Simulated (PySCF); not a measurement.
# Run report: C6H13N, NMR shielding calculation

C6H13N, SMILES C=CCCN(C)C, computed with GIAO PBE0/pcSseg-1 NMR shielding, non-relativistic, gas phase (PySCF 2.14.0).

The geometry comes from this level: GFN2-xTB, MD frame at 425 fs, 600 K. It belongs to a series of runs on one base structure; here: MD frame at 425 fs, 600 K. Figures and captions count atoms from 1; the log counts them from 0 in places.

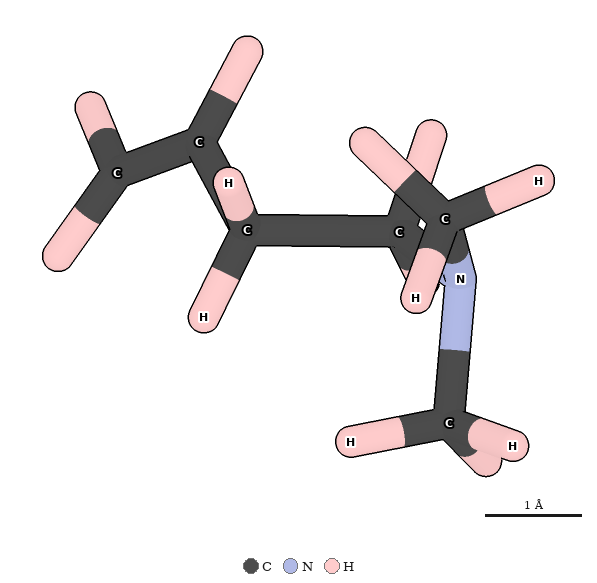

Fig. 1: The input geometry (stick view, seen at a tilt).

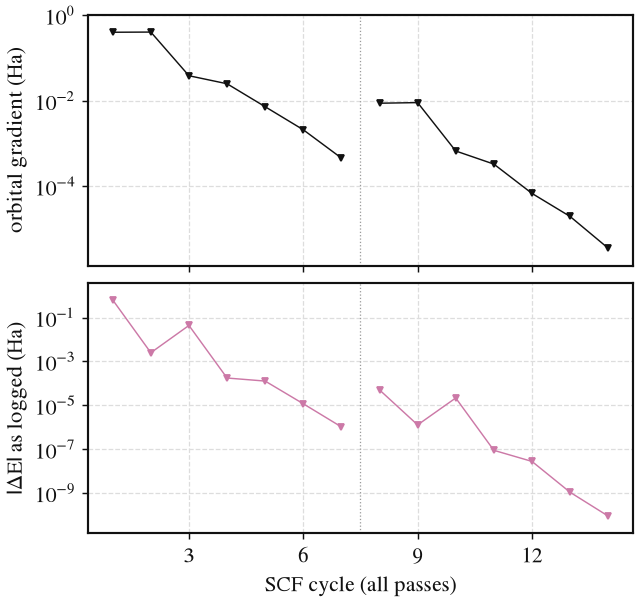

Fig. 2: Convergence of the self-consistent field: orbital gradient and size of the energy change against the SCF cycle. The dotted line marks the change from a coarse to the final integration grid. The first 7 cycles use a coarse grid, the final grid takes over at cycle 8, and the field converges after 14 cycles in all.

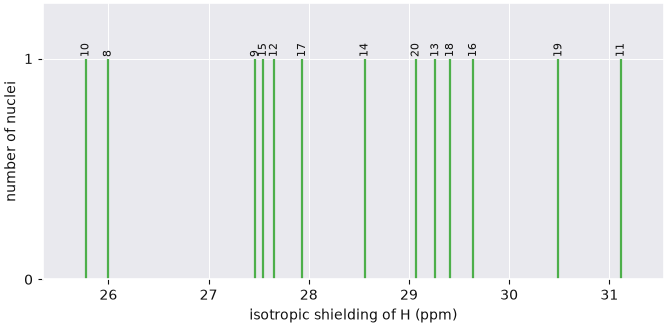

Fig. 3: Isotropic shieldings of the hydrogen nuclei in this fixed geometry, labelled by atom number; shielding grows to the right, so chemical shift grows to the left. The least shielded is H10 (25.8 ppm), the most shielded H11 (31.1 ppm).

The input and output of the run follow.

**Input file**
```
{"job": {"kind": "nmr", "xc": "PBE0", "basis": "pcSseg-1", "pop": false}, "charge": 0, "multiplicity": 1}
C      3.115100    -1.254000     1.732900
C      1.979600    -0.560400     1.945500
C      0.976600    -0.285600     0.950300
C     -0.472200    -0.757200     1.414100
N     -1.614600    -0.201100     0.782200
C     -1.933100     1.234800     0.830500
C     -1.756700    -0.762000    -0.609700
H      3.620000    -1.601100     0.835600
H      3.778600    -1.478600     2.495300
H      1.701600    -0.353900     2.958900
H      1.226300    -0.517500    -0.006200
H      0.769000     0.884100     0.966500
H     -0.518500    -0.617500     2.484800
H     -0.379700    -1.860500     1.357800
H     -1.061000     1.837800     1.281800
H     -2.065600     1.511500    -0.208400
H     -2.851800     1.300500     1.411500
H     -0.992500    -0.300000    -1.193800
H     -1.797400    -1.795800    -0.545800
H     -2.752100    -0.380300    -0.899500
```

The first line tells a small driver script what to run in PySCF; the rest is the geometry in Å.

Command:
```bash
OMP_NUM_THREADS=1 python <driver script> task.json out
```

**Log**
```
coarse grid: 15640 points
cycle   1  E = -290.6399269915  dE =  6.336e-01  |g| = 4.014e-01  |ddm| = 3.770e+00
cycle   2  E = -290.6424051262  dE = -2.478e-03  |g| = 4.054e-01  |ddm| = 8.502e-01
cycle   3  E = -290.6859536952  dE = -4.355e-02  |g| = 3.851e-02  |ddm| = 4.228e-01
cycle   4  E = -290.6861274800  dE = -1.738e-04  |g| = 2.500e-02  |ddm| = 4.656e-02
cycle   5  E = -290.6862535410  dE = -1.261e-04  |g| = 7.244e-03  |ddm| = 2.497e-02
cycle   6  E = -290.6862651741  dE = -1.163e-05  |g| = 2.093e-03  |ddm| = 7.565e-03
cycle   7  E = -290.6862661971  dE = -1.023e-06  |g| = 4.557e-04  |ddm| = 1.861e-03
final grid: 148080 points
cycle   8  E = -290.7277657534  dE = -4.993e-05  |g| = 8.759e-03  |ddm| = 3.339e-02
cycle   9  E = -290.7277644902  dE =  1.263e-06  |g| = 9.044e-03  |ddm| = 1.553e-02
cycle  10  E = -290.7277858411  dE = -2.135e-05  |g| = 6.665e-04  |ddm| = 7.992e-03
cycle  11  E = -290.7277859284  dE = -8.734e-08  |g| = 3.290e-04  |ddm| = 8.096e-04
cycle  12  E = -290.7277859557  dE = -2.727e-08  |g| = 6.781e-05  |ddm| = 3.030e-04
cycle  13  E = -290.7277859567  dE = -1.068e-09  |g| = 1.957e-05  |ddm| = 8.310e-05
cycle  14  E = -290.7277859568  dE = -8.720e-11  |g| = 3.532e-06  |ddm| = 1.874e-05
converged SCF energy = -290.7277859568

GIAO shielding tensors (ppm)
atom      isotropic    diamagn.    paramagn.     s11        s22        s33       span
  0 C       65.884     245.934    -180.050    -41.949     68.718    170.883    212.832
  1 C       42.638     254.242    -211.605    -81.431     50.268    159.077    240.508
  2 C      159.567     251.632     -92.065    135.095    160.578    183.028     47.934
  3 C      127.271     245.756    -118.485     94.454    117.371    169.990     75.536
  4 N      240.233     326.113     -85.880    181.841    256.797    282.062    100.221
  5 C      142.199     249.240    -107.041    114.987    130.686    180.924     65.937
  6 C      135.945     249.488    -113.542     92.128    134.002    181.707     89.579
  7 H       25.995      30.765      -4.770     23.496     25.422     29.068      5.573
  8 H       27.463      27.006       0.457     24.739     26.513     31.139      6.400
  9 H       25.772      30.084      -4.312     22.788     24.436     30.093      7.305
 10 H       31.114      36.862      -5.747     26.254     32.788     34.301      8.047
 11 H       27.652      32.072      -4.419     22.916     28.545     31.496      8.580
 12 H       29.263      32.537      -3.273     23.627     29.212     34.951     11.325
 13 H       28.557      31.646      -3.089     24.128     29.209     32.335      8.206
 14 H       27.543      29.977      -2.434     23.037     27.193     32.398      9.360
 15 H       29.640      32.170      -2.530     25.345     28.503     35.072      9.727
 16 H       27.933      29.247      -1.314     22.226     26.209     35.364     13.138
 17 H       29.410      33.695      -4.284     24.945     28.358     34.928      9.984
 18 H       30.493      32.662      -2.169     26.718     28.064     36.696      9.978
 19 H       29.067      30.777      -1.711     24.593     27.268     35.339     10.746
```

**Results in brief**

```tsv
quantity	value
outcome	converged
total energy	−290.727786 hartree
HOMO	−5.64 eV
LUMO	0.31 eV
dipole moment	0.87 D
isotropic shielding, C	42.6 to 159.6 ppm
isotropic shielding, N	240.2 ppm
isotropic shielding, H	25.8 to 31.1 ppm
hardware	1 CPU thread, shared host
wall time	64 s
peak memory	0.86 GiB
```

Hardware used: one thread of Intel Xeon at 2.5 GHz. The machine was shared with other jobs.
